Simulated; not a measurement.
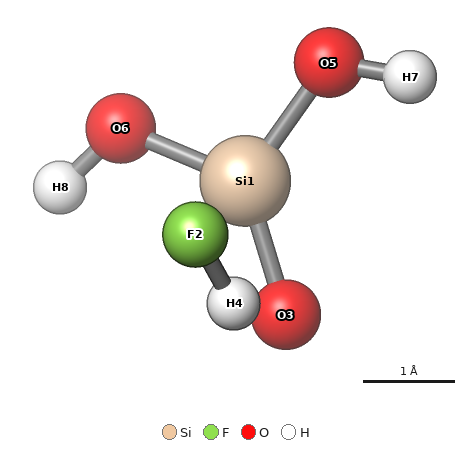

**Figure 1.** The starting structure (ball-and-stick view, seen at a tilt; atoms are numbered from 1 in the order of the input).

SiH3O3F: molecular dynamics (part 1 of 3)

- system: SiH3O3F
- method: RKS B3LYP/def2-mTZVP

It belongs to a series of runs on one base structure; here: dynamics from the highest image of the converged band. Figures and captions count atoms from 1; the log counts them from 0 in places.

What the program printed:
```
Engine: dft, x86_64-unknown-linux-gnu
Functional definition: B3LYP
  parameter a0 = 0.2
  parameter ax = 0.72
  parameter ac = 0.81
  exchange = (1 - a0 - ax)*slater_x + ax*b88_x + a0*exact_x
  correlation = (1 - ac)*vwn_rpa_c + ac*lyp_c
954 factors; their error is unknown
mean field evaluation 1: about -16776.8914 eV, gradient 9.9e1 eV
mean field evaluation 2: about -16742.6236 eV, gradient 1.7e2 eV
mean field evaluation 4: about -16791.7008 eV, gradient 1.0e1 eV
mean field evaluation 8: about -16791.8550 eV, gradient 1.8e-1 eV
mean field evaluation 16: about -16791.9226 eV, gradient 6.0e-5 eV
mean field -16791.92256884 eV, -617.0917724310 hartree, gradient 6.0e-5 eV, S^2 0.000000; 0 other end points of the search recorded, 0 dependent functions left out
the calculation of the forces begins
reference -16791.92278959 eV, -617.0917805435 hartree; 25, 25 occupied and 97, 97 virtual orbitals, 954 factors
md step     0: t =     0.00 fs  T =   100.0 K  F+E_penalty+E_count = -16791.92256884 eV  E_kin = 0.077556 eV  conserved = -16791.84501284 eV  (29 SCF iters)
these checks for a lower state are left out or cut short: starts, cluster_reference, orbital_swaps, neighbouring_geometries, increment
954 factors; their error is unknown
mean field -16791.92161782 eV, -617.0917374817 hartree, gradient 8.3e-6 eV, S^2 0.000000; 0 other end points of the search recorded, 0 dependent functions left out
the calculation of the forces begins
reference -16791.92183866 eV, -617.0917455972 hartree; 25, 25 occupied and 97, 97 virtual orbitals, 954 factors
md step     1: t =     0.50 fs  T =    98.8 K  F+E_penalty+E_count = -16791.92161782 eV  E_kin = 0.076622 eV  conserved = -16791.84499560 eV  (33 SCF iters)
[... from here on the SCF iterations and repeated set-up lines of each step are left out, up to the last step ...]
md step     2: t =     1.00 fs  T =    95.6 K  F+E_penalty+E_count = -16791.91907814 eV  E_kin = 0.074129 eV  conserved = -16791.84494895 eV  (33 SCF iters)
md step     3: t =     1.50 fs  T =    91.3 K  F+E_penalty+E_count = -16791.91567903 eV  E_kin = 0.070785 eV  conserved = -16791.84489445 eV  (32 SCF iters)
md step     4: t =     2.00 fs  T =    86.9 K  F+E_penalty+E_count = -16791.91226860 eV  E_kin = 0.067411 eV  conserved = -16791.84485761 eV  (32 SCF iters)
md step     5: t =     2.50 fs  T =    83.3 K  F+E_penalty+E_count = -16791.90942121 eV  E_kin = 0.064567 eV  conserved = -16791.84485398 eV  (33 SCF iters)
md step     6: t =     3.00 fs  T =    80.4 K  F+E_penalty+E_count = -16791.90719717 eV  E_kin = 0.062316 eV  conserved = -16791.84488090 eV  (31 SCF iters)
md step     7: t =     3.50 fs  T =    77.7 K  F+E_penalty+E_count = -16791.90518375 eV  E_kin = 0.060264 eV  conserved = -16791.84491932 eV  (31 SCF iters)
md step     8: t =     4.00 fs  T =    74.6 K  F+E_penalty+E_count = -16791.90278756 eV  E_kin = 0.057843 eV  conserved = -16791.84494497 eV  (31 SCF iters)
md step     9: t =     4.50 fs  T =    70.5 K  F+E_penalty+E_count = -16791.89960934 eV  E_kin = 0.054668 eV  conserved = -16791.84494131 eV  (30 SCF iters)
md step    10: t =     5.00 fs  T =    65.5 K  F+E_penalty+E_count = -16791.89570178 eV  E_kin = 0.050794 eV  conserved = -16791.84490734 eV  (33 SCF iters)
md step    11: t =     5.50 fs  T =    60.3 K  F+E_penalty+E_count = -16791.89158846 eV  E_kin = 0.046731 eV  conserved = -16791.84485705 eV  (32 SCF iters)
md step    12: t =     6.00 fs  T =    55.7 K  F+E_penalty+E_count = -16791.88804779 eV  E_kin = 0.043235 eV  conserved = -16791.84481239 eV  (32 SCF iters)
md step    13: t =     6.50 fs  T =    52.8 K  F+E_penalty+E_count = -16791.88577270 eV  E_kin = 0.040980 eV  conserved = -16791.84479272 eV  (24 SCF iters)
md step    14: t =     7.00 fs  T =    51.9 K  F+E_penalty+E_count = -16791.88506913 eV  E_kin = 0.040263 eV  conserved = -16791.84480589 eV  (25 SCF iters)
md step    15: t =     7.50 fs  T =    52.7 K  F+E_penalty+E_count = -16791.88573446 eV  E_kin = 0.040890 eV  conserved = -16791.84484448 eV  (32 SCF iters)
md step    16: t =     8.00 fs  T =    54.5 K  F+E_penalty+E_count = -16791.88717350 eV  E_kin = 0.042284 eV  conserved = -16791.84488914 eV  (32 SCF iters)
md step    17: t =     8.50 fs  T =    56.4 K  F+E_penalty+E_count = -16791.88869734 eV  E_kin = 0.043779 eV  conserved = -16791.84491830 eV  (32 SCF iters)
md step    18: t =     9.00 fs  T =    57.9 K  F+E_penalty+E_count = -16791.88985922 eV  E_kin = 0.044941 eV  conserved = -16791.84491846 eV  (29 SCF iters)
md step    19: t =     9.50 fs  T =    59.0 K  F+E_penalty+E_count = -16791.89066064 eV  E_kin = 0.045769 eV  conserved = -16791.84489179 eV  (33 SCF iters)
md step    20: t =    10.00 fs  T =    60.2 K  F+E_penalty+E_count = -16791.89151543 eV  E_kin = 0.046660 eV  conserved = -16791.84485566 eV  (33 SCF iters)
md step    21: t =    10.50 fs  T =    62.1 K  F+E_penalty+E_count = -16791.89298005 eV  E_kin = 0.048146 eV  conserved = -16791.84483381 eV  (33 SCF iters)
md step    22: t =    11.00 fs  T =    65.2 K  F+E_penalty+E_count = -16791.89538788 eV  E_kin = 0.050545 eV  conserved = -16791.84484309 eV  (33 SCF iters)
md step    23: t =    11.50 fs  T =    69.3 K  F+E_penalty+E_count = -16791.89859106 eV  E_kin = 0.053708 eV  conserved = -16791.84488340 eV  (32 SCF iters)
md step    24: t =    12.00 fs  T =    73.5 K  F+E_penalty+E_count = -16791.90196164 eV  E_kin = 0.057024 eV  conserved = -16791.84493759 eV  (32 SCF iters)
md step    25: t =    12.50 fs  T =    76.9 K  F+E_penalty+E_count = -16791.90465457 eV  E_kin = 0.059673 eV  conserved = -16791.84498110 eV  (32 SCF iters)
md step    26: t =    13.00 fs  T =    78.6 K  F+E_penalty+E_count = -16791.90598645 eV  E_kin = 0.060991 eV  conserved = -16791.84499515 eV  (32 SCF iters)
md step    27: t =    13.50 fs  T =    78.3 K  F+E_penalty+E_count = -16791.90572853 eV  E_kin = 0.060753 eV  conserved = -16791.84497564 eV  (32 SCF iters)
md step    28: t =    14.00 fs  T =    76.4 K  F+E_penalty+E_count = -16791.90417422 eV  E_kin = 0.059240 eV  conserved = -16791.84493407 eV  (32 SCF iters)
md step    29: t =    14.50 fs  T =    73.6 K  F+E_penalty+E_count = -16791.90196283 eV  E_kin = 0.057072 eV  conserved = -16791.84489129 eV  (33 SCF iters)
md step    30: t =    15.00 fs  T =    70.8 K  F+E_penalty+E_count = -16791.89975567 eV  E_kin = 0.054888 eV  conserved = -16791.84486769 eV  (32 SCF iters)
md step    31: t =    15.50 fs  T =    68.4 K  F+E_penalty+E_count = -16791.89792054 eV  E_kin = 0.053047 eV  conserved = -16791.84487337 eV  (32 SCF iters)
md step    32: t =    16.00 fs  T =    66.4 K  F+E_penalty+E_count = -16791.89637359 eV  E_kin = 0.051470 eV  conserved = -16791.84490371 eV  (32 SCF iters)
md step    33: t =    16.50 fs  T =    64.1 K  F+E_penalty+E_count = -16791.89465134 eV  E_kin = 0.049710 eV  conserved = -16791.84494132 eV  (33 SCF iters)
md step    34: t =    17.00 fs  T =    60.9 K  F+E_penalty+E_count = -16791.89218036 eV  E_kin = 0.047216 eV  conserved = -16791.84496422 eV  (32 SCF iters)
md step    35: t =    17.50 fs  T =    56.3 K  F+E_penalty+E_count = -16791.88861750 eV  E_kin = 0.043661 eV  conserved = -16791.84495649 eV  (32 SCF iters)
md step    36: t =    18.00 fs  T =    50.5 K  F+E_penalty+E_count = -16791.88409514 eV  E_kin = 0.039179 eV  conserved = -16791.84491660 eV  (30 SCF iters)
md step    37: t =    18.50 fs  T =    44.3 K  F+E_penalty+E_count = -16791.87924240 eV  E_kin = 0.034383 eV  conserved = -16791.84485924 eV  (33 SCF iters)
md step    38: t =    19.00 fs  T =    38.9 K  F+E_penalty+E_count = -16791.87495519 eV  E_kin = 0.030146 eV  conserved = -16791.84480897 eV  (25 SCF iters)
md step    39: t =    19.50 fs  T =    35.1 K  F+E_penalty+E_count = -16791.87201655 eV  E_kin = 0.027229 eV  conserved = -16791.84478769 eV  (25 SCF iters)
md step    40: t =    20.00 fs  T =    33.5 K  F+E_penalty+E_count = -16791.87075923 eV  E_kin = 0.025956 eV  conserved = -16791.84480297 eV  (25 SCF iters)
md step    41: t =    20.50 fs  T =    33.7 K  F+E_penalty+E_count = -16791.87094988 eV  E_kin = 0.026106 eV  conserved = -16791.84484402 eV  (25 SCF iters)
md step    42: t =    21.00 fs  T =    34.9 K  F+E_penalty+E_count = -16791.87195361 eV  E_kin = 0.027065 eV  conserved = -16791.84488844 eV  (32 SCF iters)
md step    43: t =    21.50 fs  T =    36.3 K  F+E_penalty+E_count = -16791.87307983 eV  E_kin = 0.028166 eV  conserved = -16791.84491431 eV  (32 SCF iters)
md step    44: t =    22.00 fs  T =    37.4 K  F+E_penalty+E_count = -16791.87392140 eV  E_kin = 0.029010 eV  conserved = -16791.84491123 eV  (31 SCF iters)
md step    45: t =    22.50 fs  T =    38.2 K  F+E_penalty+E_count = -16791.87451902 eV  E_kin = 0.029635 eV  conserved = -16791.84488410 eV  (32 SCF iters)
md step    46: t =    23.00 fs  T =    39.2 K  F+E_penalty+E_count = -16791.87528753 eV  E_kin = 0.030438 eV  conserved = -16791.84484974 eV  (32 SCF iters)
md step    47: t =    23.50 fs  T =    41.2 K  F+E_penalty+E_count = -16791.87675574 eV  E_kin = 0.031927 eV  conserved = -16791.84482834 eV  (33 SCF iters)
md step    48: t =    24.00 fs  T =    44.4 K  F+E_penalty+E_count = -16791.87925233 eV  E_kin = 0.034418 eV  conserved = -16791.84483387 eV  (32 SCF iters)
md step    49: t =    24.50 fs  T =    48.8 K  F+E_penalty+E_count = -16791.88268773 eV  E_kin = 0.037820 eV  conserved = -16791.84486727 eV  (32 SCF iters)
md step    50: t =    25.00 fs  T =    53.7 K  F+E_penalty+E_count = -16791.88653769 eV  E_kin = 0.041621 eV  conserved = -16791.84491637 eV  (33 SCF iters)
md step    51: t =    25.50 fs  T =    58.1 K  F+E_penalty+E_count = -16791.89003789 eV  E_kin = 0.045078 eV  conserved = -16791.84496030 eV  (33 SCF iters)
md step    52: t =    26.00 fs  T =    61.3 K  F+E_penalty+E_count = -16791.89250615 eV  E_kin = 0.047526 eV  conserved = -16791.84498004 eV  (32 SCF iters)
md step    53: t =    26.50 fs  T =    62.8 K  F+E_penalty+E_count = -16791.89363755 eV  E_kin = 0.048670 eV  conserved = -16791.84496744 eV  (31 SCF iters)
md step    54: t =    27.00 fs  T =    62.8 K  F+E_penalty+E_count = -16791.89362735 eV  E_kin = 0.048697 eV  conserved = -16791.84493034 eV  (31 SCF iters)
md step    55: t =    27.50 fs  T =    62.1 K  F+E_penalty+E_count = -16791.89304845 eV  E_kin = 0.048159 eV  conserved = -16791.84488915 eV  (32 SCF iters)
md step    56: t =    28.00 fs  T =    61.5 K  F+E_penalty+E_count = -16791.89253543 eV  E_kin = 0.047669 eV  conserved = -16791.84486638 eV  (30 SCF iters)
md step    57: t =    28.50 fs  T =    61.3 K  F+E_penalty+E_count = -16791.89243848 eV  E_kin = 0.047564 eV  conserved = -16791.84487406 eV  (31 SCF iters)
md step    58: t =    29.00 fs  T =    61.5 K  F+E_penalty+E_count = -16791.89263985 eV  E_kin = 0.047733 eV  conserved = -16791.84490659 eV  (32 SCF iters)
md step    59: t =    29.50 fs  T =    61.5 K  F+E_penalty+E_count = -16791.89263879 eV  E_kin = 0.047695 eV  conserved = -16791.84494420 eV  (31 SCF iters)
md step    60: t =    30.00 fs  T =    60.5 K  F+E_penalty+E_count = -16791.89185430 eV  E_kin = 0.046890 eV  conserved = -16791.84496435 eV  (31 SCF iters)
md step    61: t =    30.50 fs  T =    58.0 K  F+E_penalty+E_count = -16791.88997354 eV  E_kin = 0.045020 eV  conserved = -16791.84495375 eV  (32 SCF iters)
md step    62: t =    31.00 fs  T =    54.5 K  F+E_penalty+E_count = -16791.88716028 eV  E_kin = 0.042246 eV  conserved = -16791.84491436 eV  (32 SCF iters)
md step    63: t =    31.50 fs  T =    50.5 K  F+E_penalty+E_count = -16791.88402498 eV  E_kin = 0.039163 eV  conserved = -16791.84486223 eV  (34 SCF iters)
md step    64: t =    32.00 fs  T =    47.1 K  F+E_penalty+E_count = -16791.88137691 eV  E_kin = 0.036557 eV  conserved = -16791.84481951 eV  (33 SCF iters)
md step    65: t =    32.50 fs  T =    45.2 K  F+E_penalty+E_count = -16791.87987971 eV  E_kin = 0.035075 eV  conserved = -16791.84480439 eV  (31 SCF iters)
md step    66: t =    33.00 fs  T =    45.1 K  F+E_penalty+E_count = -16791.87976941 eV  E_kin = 0.034947 eV  conserved = -16791.84482246 eV  (32 SCF iters)
md step    67: t =    33.50 fs  T =    46.3 K  F+E_penalty+E_count = -16791.88076791 eV  E_kin = 0.035904 eV  conserved = -16791.84486394 eV  (31 SCF iters)
md step    68: t =    34.00 fs  T =    48.1 K  F+E_penalty+E_count = -16791.88223649 eV  E_kin = 0.037329 eV  conserved = -16791.84490768 eV  (32 SCF iters)
md step    69: t =    34.50 fs  T =    49.7 K  F+E_penalty+E_count = -16791.88350344 eV  E_kin = 0.038572 eV  conserved = -16791.84493123 eV  (31 SCF iters)
md step    70: t =    35.00 fs  T =    50.7 K  F+E_penalty+E_count = -16791.88421173 eV  E_kin = 0.039290 eV  conserved = -16791.84492186 eV  (32 SCF iters)
md step    71: t =    35.50 fs  T =    51.1 K  F+E_penalty+E_count = -16791.88451340 eV  E_kin = 0.039630 eV  conserved = -16791.84488373 eV  (32 SCF iters)
md step    72: t =    36.00 fs  T =    51.8 K  F+E_penalty+E_count = -16791.88500151 eV  E_kin = 0.040164 eV  conserved = -16791.84483714 eV  (33 SCF iters)
md step    73: t =    36.50 fs  T =    53.6 K  F+E_penalty+E_count = -16791.88639677 eV  E_kin = 0.041589 eV  conserved = -16791.84480823 eV  (31 SCF iters)
md step    74: t =    37.00 fs  T =    57.2 K  F+E_penalty+E_count = -16791.88914390 eV  E_kin = 0.044329 eV  conserved = -16791.84481506 eV  (26 SCF iters)
md step    75: t =    37.50 fs  T =    62.2 K  F+E_penalty+E_count = -16791.89313461 eV  E_kin = 0.048277 eV  conserved = -16791.84485730 eV  (32 SCF iters)
md step    76: t =    38.00 fs  T =    68.1 K  F+E_penalty+E_count = -16791.89771281 eV  E_kin = 0.052796 eV  conserved = -16791.84491643 eV  (30 SCF iters)
md step    77: t =    38.50 fs  T =    73.5 K  F+E_penalty+E_count = -16791.90195875 eV  E_kin = 0.056993 eV  conserved = -16791.84496610 eV  (33 SCF iters)
md step    78: t =    39.00 fs  T =    77.5 K  F+E_penalty+E_count = -16791.90509518 eV  E_kin = 0.060109 eV  conserved = -16791.84498602 eV  (33 SCF iters)
md step    79: t =    39.50 fs  T =    79.7 K  F+E_penalty+E_count = -16791.90680521 eV  E_kin = 0.061834 eV  conserved = -16791.84497087 eV  (32 SCF iters)
md step    80: t =    40.00 fs  T =    80.4 K  F+E_penalty+E_count = -16791.90731732 eV  E_kin = 0.062386 eV  conserved = -16791.84493172 eV  (32 SCF iters)
md step    81: t =    40.50 fs  T =    80.4 K  F+E_penalty+E_count = -16791.90723570 eV  E_kin = 0.062346 eV  conserved = -16791.84488976 eV  (32 SCF iters)
md step    82: t =    41.00 fs  T =    80.4 K  F+E_penalty+E_count = -16791.90721114 eV  E_kin = 0.062345 eV  conserved = -16791.84486622 eV  (33 SCF iters)
md step    83: t =    41.50 fs  T =    80.9 K  F+E_penalty+E_count = -16791.90761084 eV  E_kin = 0.062738 eV  conserved = -16791.84487245 eV  (32 SCF iters)
md step    84: t =    42.00 fs  T =    81.8 K  F+E_penalty+E_count = -16791.90834115 eV  E_kin = 0.063436 eV  conserved = -16791.84490479 eV  (31 SCF iters)
md step    85: t =    42.50 fs  T =    82.5 K  F+E_penalty+E_count = -16791.90890455 eV  E_kin = 0.063958 eV  conserved = -16791.84494630 eV  (33 SCF iters)
md step    86: t =    43.00 fs  T =    82.1 K  F+E_penalty+E_count = -16791.90866365 eV  E_kin = 0.063689 eV  conserved = -16791.84497455 eV  (33 SCF iters)
md step    87: t =    43.50 fs  T =    80.2 K  F+E_penalty+E_count = -16791.90718749 eV  E_kin = 0.062215 eV  conserved = -16791.84497295 eV  (33 SCF iters)
md step    88: t =    44.00 fs  T =    76.8 K  F+E_penalty+E_count = -16791.90450960 eV  E_kin = 0.059571 eV  conserved = -16791.84493877 eV  (32 SCF iters)
md step    89: t =    44.50 fs  T =    72.6 K  F+E_penalty+E_count = -16791.90116618 eV  E_kin = 0.056280 eV  conserved = -16791.84488585 eV  (32 SCF iters)
md step    90: t =    45.00 fs  T =    68.5 K  F+E_penalty+E_count = -16791.89798194 eV  E_kin = 0.053144 eV  conserved = -16791.84483774 eV  (32 SCF iters)
md step    91: t =    45.50 fs  T =    65.6 K  F+E_penalty+E_count = -16791.89570583 eV  E_kin = 0.050890 eV  conserved = -16791.84481558 eV  (31 SCF iters)
md step    92: t =    46.00 fs  T =    64.3 K  F+E_penalty+E_count = -16791.89468525 eV  E_kin = 0.049859 eV  conserved = -16791.84482667 eV  (33 SCF iters)
md step    93: t =    46.50 fs  T =    64.3 K  F+E_penalty+E_count = -16791.89475299 eV  E_kin = 0.049892 eV  conserved = -16791.84486101 eV  (33 SCF iters)
md step    94: t =    47.00 fs  T =    65.1 K  F+E_penalty+E_count = -16791.89537978 eV  E_kin = 0.050482 eV  conserved = -16791.84489778 eV  (33 SCF iters)
md step    95: t =    47.50 fs  T =    65.9 K  F+E_penalty+E_count = -16791.89599438 eV  E_kin = 0.051077 eV  conserved = -16791.84491716 eV  (28 SCF iters)
md step    96: t =    48.00 fs  T =    66.3 K  F+E_penalty+E_count = -16791.89629147 eV  E_kin = 0.051381 eV  conserved = -16791.84491020 eV  (31 SCF iters)
```

Timing: the B3LYP/def2-mTZVP dynamics run behind this (8 atoms in its input) needed 3.1 min of wall time on 2 threads of AMD EPYC 9B45 (Zen 5), with a peak memory of 0.29 GiB. Launch command: `dft run input.yaml --threads 2 --pin off --max-ram 3072MiB --backend cpu --events-out ev --progress --plain --runs-dir out`. The host was shared, and the program was a development build.
